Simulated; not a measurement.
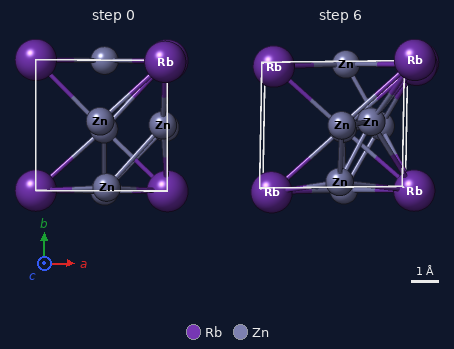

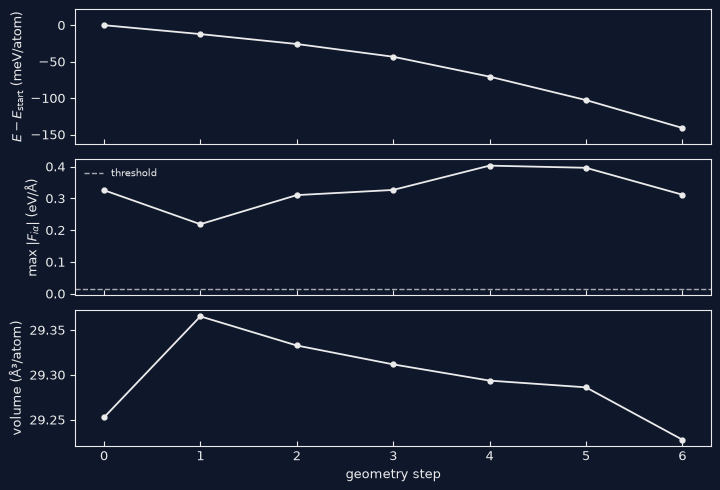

First and last geometry of a relaxation of solid RbZn3 (built on the Cu3Au (L1_2)_221 type) (coarse preliminary run), with the history of the run. A ball-and-stick model of the cell of the calculation, seen along the c axis.

Computed with DFT PBE, scalar-relativistic, plane waves, PAW.

Input
```yaml
crystal:
  lattice:
    - [4.9291165602, -0.0101197796, -0.0106052207]
    - [-0.0101197796, 4.8980258213, -0.0322722034]
    - [-0.0212104414, -0.0645444068, 9.6936196812]
  atoms:
    - { symbol: Rb, position: [0.0003501914, 0.9990782521, 0.506185425] }
    - { symbol: Rb, position: [-0.0166312649, -0.0119030133, 1.000731236] }
    - { symbol: Zn, position: [-0.0156365928, 0.4850763817, 0.249067375] }
    - { symbol: Zn, position: [-0.0351400771, 0.5036504997, 0.7469748601] }
    - { symbol: Zn, position: [0.5223275176, -0.003841221, 0.2560749934] }
    - { symbol: Zn, position: [0.5382362651, 0.025320598, 0.750217222] }
    - { symbol: Zn, position: [0.5180842692, 0.4712102856, 0.4957710139] }
    - { symbol: Zn, position: [0.4884096914, 0.5314082171, 0.9949778746] }
basis:
  ecutwfc: 420
kpoints:
  mp_grid: { grid: [6, 6, 4] }
hamiltonian:
  xc: pbe
scf:
  occupations: { method: gaussian, width: 0.1 }
output:
  forces: true
  stress: true
  eigenvalues: true
relax:
  adjacent_minimum: "off"
  f_tol: 0.015
  max_steps: 120
  cell: { stress_tol: 0.15 }
```

Launched with:
```bash
dft run input.yaml --threads 1 --pin off --max-ram 2560MiB --backend cpu --events-out ev --progress --plain --runs-dir out
```

Q: Read the history and describe the run.

A: The run was cut off at its time limit before the relaxation converged, so the last structure is only a point on the way. The atom that moves furthest relative to the cell is Zn4 (1.05 Å along −a). Largest moves by element: Zn 1.05 Å, Rb 0.49 Å. The volume changes by −0.1 %, with a 4.929 → 5.345 Å (+8.4 %), b 4.898 → 4.713 Å (−3.8 %), c 9.694 → 9.291 Å (−4.2 %), α 90.8° → 89.6°, β 90.2° → 91.6°, γ 90.2° → 88.3°. Near-neighbour distances that change, for instance: Zn3–Zn8 3.473 → 2.640 Å, Zn3–Zn7 3.325 → 2.571 Å, Zn4–Zn8 3.370 → 2.622 Å, Zn3–Zn5 3.391 → 2.654 Å. Bond angles that change, for instance: Rb1–Zn4–Rb2 175.6° → 126.3°, Rb1–Zn4–Rb2 174.7° → 128.0°, Rb1–Zn3–Rb2 178.8° → 136.0°. The space group stays P1 (No. 1). After 6 geometry steps the energy has fallen by 141 meV per atom. Largest force component: 0.33 eV/Å at the start, 0.31 eV/Å at the end. Pressure: 0.19 GPa at the start and 0.32 GPa at the end. Cost: 18 min on 1 thread of Arm Neoverse V1 (shared host), peak memory 0.87 GiB.

```
step  E − E(0), meV/atom  largest force component, eV/Å  pressure, GPa  volume, Å³/atom
   0                0.00                         0.3257           0.19           29.253
   1              -12.20                         0.2187           0.01           29.365
   2              -25.80                         0.3102          -0.02           29.333
   3              -43.25                         0.3265           0.01           29.312
   4              -70.54                         0.4030           0.05           29.294
   5             -102.67                         0.3962           0.12           29.286
   6             -140.91                         0.3116           0.32           29.228
```
